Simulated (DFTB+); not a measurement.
**CH4FInO: geometry relaxation**

System: CH4FInO.
Method: GFN2-xTB, R-SCC, dispersion built in (DFTB+ 25.1).

The geometry comes from this level: GFN2-xTB.

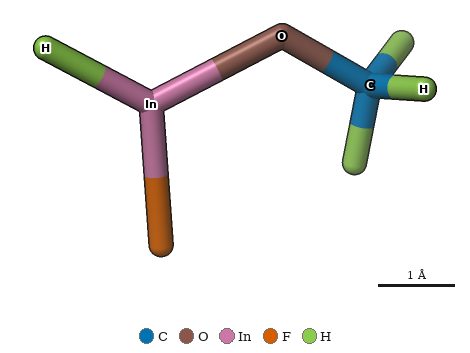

Figure 1. The input geometry (stick view, seen at a tilt). Sticks mark near contacts.

Input file (dftb_in.hsd):
```
Geometry {
  TypeNames {
    "C" "O" "In" "F" "H"
  }
  TypesAndCoordinates [Angstrom] {
    1 0.177590 1.297610 -0.080050
    2 0.083200 0.257850 0.865090
    3 -0.199030 -1.625240 0.350290
    4 -0.394760 -1.784870 -1.601200
    5 -0.042770 0.965760 -1.105680
    5 -0.539820 2.078950 0.189890
    5 1.189870 1.715200 -0.061900
    5 -0.274290 -2.905260 1.443560
  }
}

Driver = GeometryOptimisation {
  Optimiser = Rational {}
  MaxSteps = 100
  Convergence {
    GradElem = 0.001
  }
  AppendGeometries = Yes
}

Hamiltonian = xTB {
  Method = "GFN2-xTB"
}

Analysis {
  PrintForces = Yes
}

Options {
  WriteResultsTag = Yes
}

InputVersion = 25.1
```

Hardware: 1 thread of Intel Xeon (Granite Rapids), 32 GiB of memory available, shared host.

Command:
```bash
dftb+ > run.log
```

Output:
```
|  DFTB+ development version (commit: a23bfb2)

Reading input file 'dftb_in.hsd'
Parser version: 14

--------------------------------------------------------------------------------

Processed input in HSD format written to 'dftb_pin.hsd'

Starting initialization...
--------------------------------------------------------------------------------
OpenMP threads:              1
Chosen random seed:          290515961
Current stacksize:           unlimited
Mode:                        Geometry optimisation relaxation
Self consistent charges:     Yes
SCC-tolerance:                 0.100000E-04
Max. scc iterations:                    100
Shell resolved Hubbard:      Yes
Spin polarisation:           No
Nr. of up electrons:            12.000000
Nr. of down electrons:          12.000000
Periodic boundaries:         No
Electronic solver:           Relatively robust
Mixer:                       Broyden mixer
Mixing parameter:                  0.200000
Nr. of chrg. vec. in memory:            100
Max. SCC-cycles:                        100
Max. nr. of geometry steps:             100
tblite library version:      0.3.0
-> parametrization:          GFN2-xTB
-> repulsion:                Yes
-> dispersion:               Yes
-> halogen bonding:          No
-> electrostatics:           Yes
   -> isotropic:             Yes
   -> anisotropic:           Yes
   -> third-order:           Yes
Electronic temperature:              0.950045E-03 H      0.258520E-01 eV
Initial charges:             Set automatically (system chrg:   0.000E+00)
Included shells:             C:  s, p
                             O:  s, p
                            In:  s, p, d
                             F:  s, p
                             H:  s
Extra options:
                             Mulliken analysis
                             Force calculation
Force type                   original

--------------------------------------------------------------------------------

***  Geometry step: 0

 iSCC Total electronic   Diff electronic      SCC error
    1   -0.14050329E+02    0.00000000E+00    0.27828319E+01
    2   -0.14195839E+02   -0.14050329E+02    0.26214448E+01
    3   -0.14222066E+02   -0.14551069E+00    0.11591993E+01
    4   -0.14245145E+02   -0.26226420E-01    0.12094882E+01
    5   -0.14267536E+02   -0.23079321E-01    0.75508967E+00
    6   -0.14273762E+02   -0.22390382E-01    0.13128728E+00
    7   -0.14275346E+02   -0.62264683E-02    0.11631253E+00
    8   -0.14275680E+02   -0.15838346E-02    0.46204270E-01
    9   -0.14275738E+02   -0.33384949E-03    0.17273086E-01
   10   -0.14275811E+02   -0.58461336E-04    0.43852986E-02
   11   -0.14275810E+02   -0.72883862E-04    0.12529759E-02
   12   -0.14275810E+02    0.14592335E-05    0.64247735E-03
   13   -0.14275807E+02   -0.14269157E-06    0.21486132E-03
   14   -0.14275807E+02    0.24125069E-05    0.93214979E-04
   15   -0.14275807E+02    0.55146167E-07    0.14651219E-04
   16   -0.14275807E+02    0.19076453E-06    0.32420687E-05

Total Energy:                      -14.2155091459 H         -386.8237 eV
Extrapolated to 0K:                -14.2155091459 H         -386.8237 eV
Total Mermin free energy:          -14.2155091459 H         -386.8237 eV
Force related energy:              -14.2155091459 H         -386.8237 eV

total energy  -1.4215509E+01 H       energy change -1.4215509E+01 H
gradient norm  6.6460571E-04 H/a0    max. gradient  3.5426080E-04 H/a0
step length    0.0000000E+00 a0      max. step      0.0000000E+00 a0

Geometry converged

--------------------------------------------------------------------------------
--------------------------------------------------------------------------------
--------------------------------------------------------------------------------
Missing                                +       0.01 (100.0%)       0.01 (100.0%)
Total                                  =       0.01 (100.0%)       0.01 (100.0%)
--------------------------------------------------------------------------------
```

File detailed.out:
```
Fermi distribution function

Geometry optimization step: 0

********************************************************************************
 iSCC Total electronic   Diff electronic      SCC error
   16   -0.14275807E+02    0.19076453E-06    0.32420687E-05
********************************************************************************

 Total charge:    -0.00000000

 Atomic gross charges (e)
 Atom           Charge
    1       0.04504658
    2      -0.36645755
    3       0.38127631
    4      -0.32718959
    5       0.07984573
    6       0.05632838
    7       0.05321354
    8       0.07793659

Nr. of electrons (up):     24.00000000
Atom populations (up)
 Atom       Population
    1       3.95495342
    2       6.36645755
    3       2.61872369
    4       7.32718959
    5       0.92015427
    6       0.94367162
    7       0.94678646
    8       0.92206341

l-shell populations (up)
 Atom Sh.   l       Population
    1   1   0       1.01600834
    1   2   1       2.93894507
    2   1   0       1.67967027
    2   2   1       4.68678728
    3   1   0       1.47592862
    3   2   1       0.67972742
    3   3   2       0.46306765
    4   1   0       1.77826955
    4   2   1       5.54892003
    5   1   0       0.92015427
    6   1   0       0.94367162
    7   1   0       0.94678646
    8   1   0       0.92206341

Orbital populations (up)
 Atom Sh.   l   m       Population  Label
    1   1   0   0       1.01600834  s
    1   2   1  -1       0.92044461  p_y
    1   2   1   0       0.96413787  p_z
    1   2   1   1       1.05436259  p_x
    2   1   0   0       1.67967027  s
    2   2   1  -1       1.30842405  p_y
    2   2   1   0       1.53621257  p_z
    2   2   1   1       1.84215065  p_x
    3   1   0   0       1.47592862  s
    3   2   1  -1       0.30283069  p_y
    3   2   1   0       0.26191143  p_z
    3   2   1   1       0.11498530  p_x
    3   3   2  -2       0.13292541  d_xy
    3   3   2  -1       0.06344593  d_yz
    3   3   2   0       0.13524813  d_z2
    3   3   2   1       0.07696879  d_xz
    3   3   2   2       0.05447938  d_x2-y2
    4   1   0   0       1.77826955  s
    4   2   1  -1       1.92452998  p_y
    4   2   1   0       1.71696612  p_z
    4   2   1   1       1.90742393  p_x
    5   1   0   0       0.92015427  s
    6   1   0   0       0.94367162  s
    7   1   0   0       0.94678646  s
    8   1   0   0       0.92206341  s

Fermi level:                        -0.3678270676 H          -10.0091 eV
Band energy:                       -12.9391267725 H         -352.0916 eV
TS:                                  0.0000000000 H            0.0000 eV
Band free energy (E-TS):           -12.9391267725 H         -352.0916 eV
Extrapolated E(0K):                -12.9391267725 H         -352.0916 eV
Input / Output electrons (q):     24.0000000000     24.0000000000

Energy H0:                         -14.3382236331 H         -390.1629 eV
Energy SCC:                          0.0624163752 H            1.6984 eV
Total Electronic energy:           -14.2758072578 H         -388.4645 eV
Repulsive energy:                    0.0635076051 H            1.7281 eV
Total energy:                      -14.2155091459 H         -386.8237 eV
Extrapolated to 0:                 -14.2155091459 H         -386.8237 eV
Total Mermin free energy:          -14.2155091459 H         -386.8237 eV
Force related energy:              -14.2155091459 H         -386.8237 eV

Non-constrained calculation

SCC converged

Full geometry written in geo_end.{xyz|gen}

Total Forces
    1      0.000051418183      0.000354260797      0.000061532469
    2      0.000127245261      0.000148312466      0.000198890913
    3     -0.000030939052     -0.000204693188      0.000044473069
    4     -0.000018986272      0.000020980641     -0.000105318950
    5     -0.000075042696     -0.000165588332     -0.000309402333
    6      0.000028854707     -0.000057412374     -0.000001500342
    7     -0.000091731694     -0.000126266420      0.000129222630
    8      0.000009181562      0.000030406409     -0.000017897457

Maximal derivative component:        0.354261E-03 au

Dipole moment:    0.06558261   -0.16032740    0.76083329 au
Dipole moment:    0.16669439   -0.40751163    1.93384548 Debye

Geometry converged
```

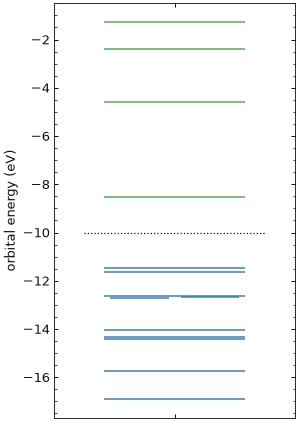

Figure 2. Orbital energies near the frontier; the dotted line parts filled from empty levels, and levels within 0.02 eV of each other stand side by side. Highest filled −11.48 eV, lowest empty −8.54 eV, 2.94 eV apart.

Summary:

- outcome: converged
- Mermin free energy: −14.215509 hartree
- basis functions: 25
- largest force: 0.019 eV/Å
- HOMO: −11.48 eV
- LUMO: −8.54 eV
- dipole moment: 1.98 D
- peak memory: 0.072 GiB

Notes:

Settings noted for this run: optimiser.

Run time: the DFTB+ run behind this (8 atoms in its input) took 0.04 s of wall time on one thread of Intel Xeon 6975P-C (Granite Rapids). The machine was shared, so the time is rough.
